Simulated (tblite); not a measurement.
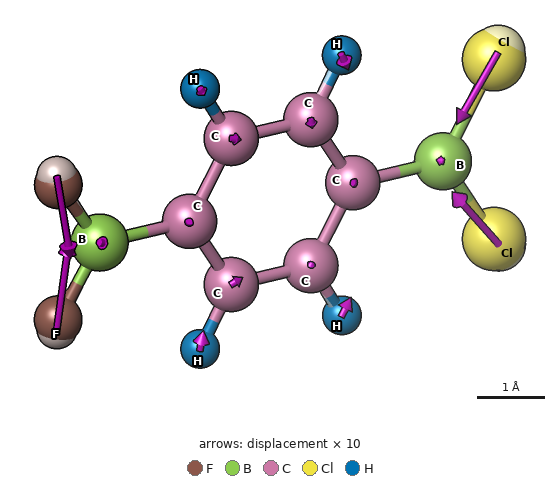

This is a relaxation of C₆H₄B₂Cl₂F₂. The starting structure is drawn faded, the final one solid; purple arrows show the displacements, magnified 10 times. The two geometries are superimposed by the best rigid fit.

Style: ball-and-stick. Shown at a tilt.

Level of theory: GFN2-xTB geometry optimisation, gas phase in tblite 0.8.0. 

What did the optimiser do to the structure, and how much energy did it gain?

Over 16 geometry steps the energy falls by 83.8 kJ/mol. The largest move after the best rigid fit is that of an F atom, 0.15 Å. Largest moves by element: F 0.15 Å, Cl 0.14 Å, H 0.04 Å, C 0.02 Å, B 0.02 Å. Some distances before and after: B–F 1.451 → 1.319 Å, B–Cl 1.844 → 1.720 Å, B–C 1.586 → 1.563 Å, C–C 1.399 → 1.379 Å. Among the angles between lasting bonds that change: F–B–F 120.2° → 114.1°, F–B–C 120.2° → 122.9°, C–C–H 121.0° → 118.9°. The run took 0.18 s on 1 thread of Arm Neoverse V1, on a shared host.
